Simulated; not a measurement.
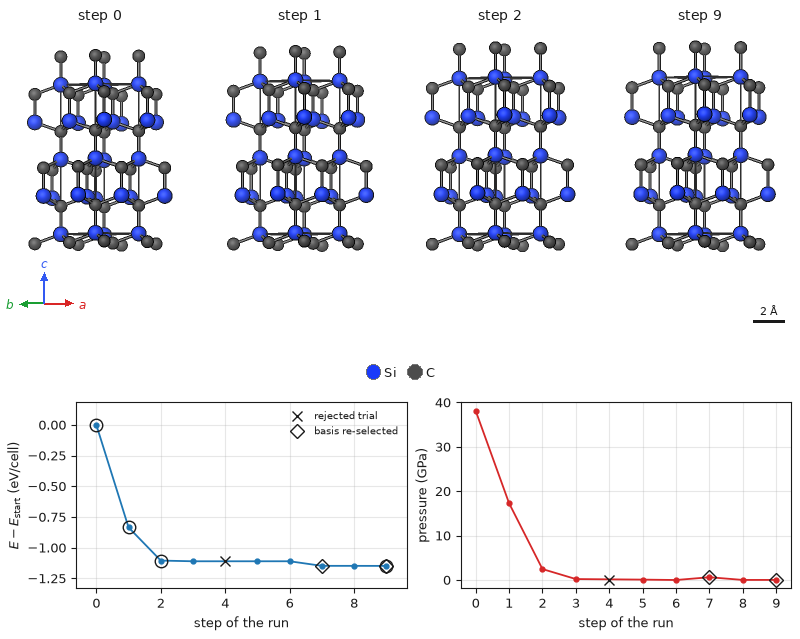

Frames of a relaxation of a crystal of SiC (built on the 4H polytype type), marked on the history of the run. Style: ball-and-stick. Shown: the cell of the calculation, from a free direction.

Method: DFT, PBE, plane waves, PAW.

Input file:
```yaml
crystal:
  lattice:
    - [2.9581671127, 0.0, 0.0]
    - [-1.4790835564, 2.5618478682, 0.0]
    - [0.0, 0.0, 9.6613737901]
  atoms:
    - { symbol: Si, position: [0.0, 0.0, 0.0] }
    - { symbol: Si, position: [0.3333333333, 0.6666666667, 0.25] }
    - { symbol: Si, position: [0.0, 0.0, 0.5] }
    - { symbol: Si, position: [0.6666666667, 0.3333333333, 0.75] }
    - { symbol: C, position: [0.0, 0.0, 0.1875] }
    - { symbol: C, position: [0.3333333333, 0.6666666667, 0.4375] }
    - { symbol: C, position: [0.0, 0.0, 0.6875] }
    - { symbol: C, position: [0.6666666667, 0.3333333333, 0.9375] }
kpoints:
  mp_grid: { grid: [12, 12, 4] }
hamiltonian:
  xc: pbe
scf:
  occupations: { method: fermi_dirac, width: 0.02 }
relax:
  f_tol: 0.005
  cell: {}
```

Run as
```bash
dft run input.yaml --threads 2 --pin off --max-ram 20275MiB --backend cpu --events-out ev --progress --plain --runs-dir out
```

Describe the path.

The largest moves relative to the cell, 0.004 Å, are those of C6 and C8. C8 goes along +c. Largest moves by element: C 0.004 Å, Si 0.002 Å. The volume changes by +14.7 %, with a = b 2.958 → 3.094 Å (+4.6 %), c 9.661 → 10.129 Å (+4.8 %). Near-neighbour distances that change, for instance: Si1–C5 1.812 → 1.899 Å, Si1–C8 1.812 → 1.893 Å. The space group stays P6_3mc (No. 186). After 6 accepted moves (9 points after the start) the energy has fallen by 1.148 eV per cell of the calculation. Largest force component: 0.2 eV/Å at the start, 0.0009 eV/Å at the end. The pressure goes from 38.13 to 0.02 GPa. The line search rejected the trial step at point 4 of the run, counted from 0. At 2 points the geometry stayed and the basis and grid were re-selected for the new cell (energy shift of 37.3 meV per cell of the calculation at most each time). Cost: 26 s on 2 threads of AMD EPYC 7R13 Processor (Zen 3) (shared host), peak memory 0.61 GiB. Energy changes below include the shifts from bases selected anew. From step 0 to 1: volume +6.8 %, energy −0.834 eV per cell of the calculation. From step 1 to 2: volume +6.0 %, energy −0.270 eV per cell of the calculation. From step 2 to 9: volume +1.4 %, energy −43.4 meV per cell of the calculation.

```csv
step,"E − E(0), meV/atom","largest force component, eV/Å","pressure, GPa","volume, Å³/atom",note
0,0.00,0.2027,38.13,9.152,
1,-104.29,0.0993,17.30,9.772,
2,-138.08,0.0289,2.46,10.354,
3,-138.78,0.0117,0.21,10.457,
4,-138.76,0.0240,0.00,10.467,rejected
5,-138.78,0.0021,0.09,10.463,
6,-138.77,0.0000,0.00,10.467,
7,-143.44,0.0006,0.62,10.467,"same geometry, new basis"
8,-143.44,0.0009,0.02,10.497,
9,-143.50,0.0009,0.02,10.497,"same geometry, new basis"
```
